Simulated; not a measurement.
# How the atoms sit in In₂O

In₂O in the cubic space group Fm3̄m; a = 6.339 Å. Cell and atoms were relaxed with PBE with D4 dispersion.

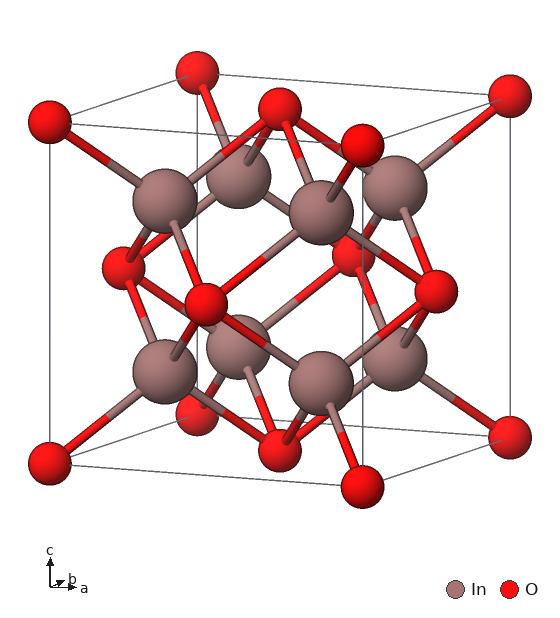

The picture shows more atoms than one cell owns: a corner is shared by eight cells, an edge by four and a face by two. That gives:

| element | place | drawn | share of each | atoms |
| --- | --- | --- | --- | --- |
| In | inside | 8 | 1 | 8 |
| O | at a corner | 8 | 1/8 | 1 |
| O | on a face | 6 | 1/2 | 3 |

So the cell holds 8 In and 4 O, which is four formula units of In₂O.

Its volume is 254.70 Å³ and the atoms in it weigh 982.54 u, so the density is 982.54 × 1.6605 / 254.70 = 6.41 g/cm³.

The structure was constructed for the calculation and doesn't come from an experiment.

Measured cost: 1.2 s on 8 threads of Intel Xeon Platinum 8488C (Sapphire Rapids), shared host (cell relaxation, PBE+D4, In2O, 3 atoms, k-mesh 12×12×12, cutoff 420 eV).
